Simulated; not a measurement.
# Bands of SbAs along high-symmetry lines

A single layer of SbAs with a hexagonal cell, 1.5 Å from its lowest to its highest nuclei, a = 3.831 Å in the plane. The bands below were computed with PBE (a plane-wave cutoff of 420 eV and 6 × 6 × 1 k-points). Dots are the computed points. Zero is the top of the valence band.

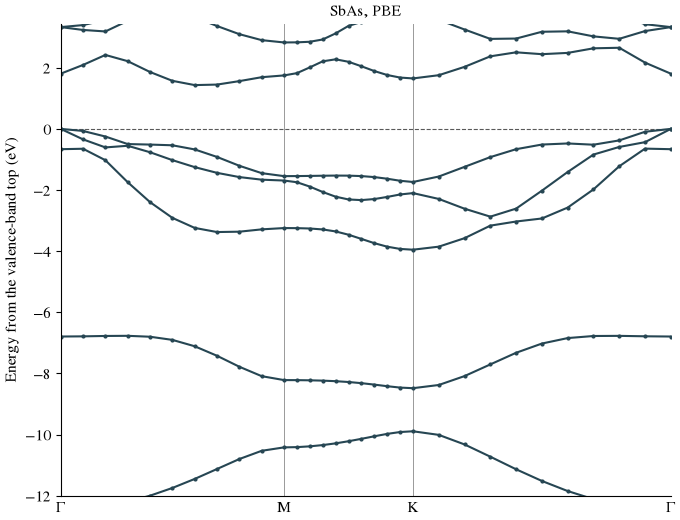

Along this path the valence-band top lies at Γ and the conduction-band bottom between M and Γ (about 40 % of the way from M). The gap between them is 1.43 eV and indirect; the smallest vertical gap is 1.81 eV, at Γ. The top valence bands (3 of them) reach down to −4.0 eV. A gap of 2.8 eV parts them from the next set. Gaps from PBE tend to fall short of measured ones, often by a third or more. Spin–orbit coupling is left out.

| point | highest filled (eV) | lowest empty (eV) | difference (eV) |
| --- | --- | --- | --- |
| Γ | 0.00 | 1.81 | 1.81 |
| M | −1.55 | 1.75 | 3.29 |
| K | −1.74 | 1.65 | 3.39 |

Run time: 3.9 s on 4 threads of Arm Neoverse V1, shared host (SCF and bands, PBE, SbAs, 2 atoms, k-mesh 6×6×1, cutoff 420 eV).
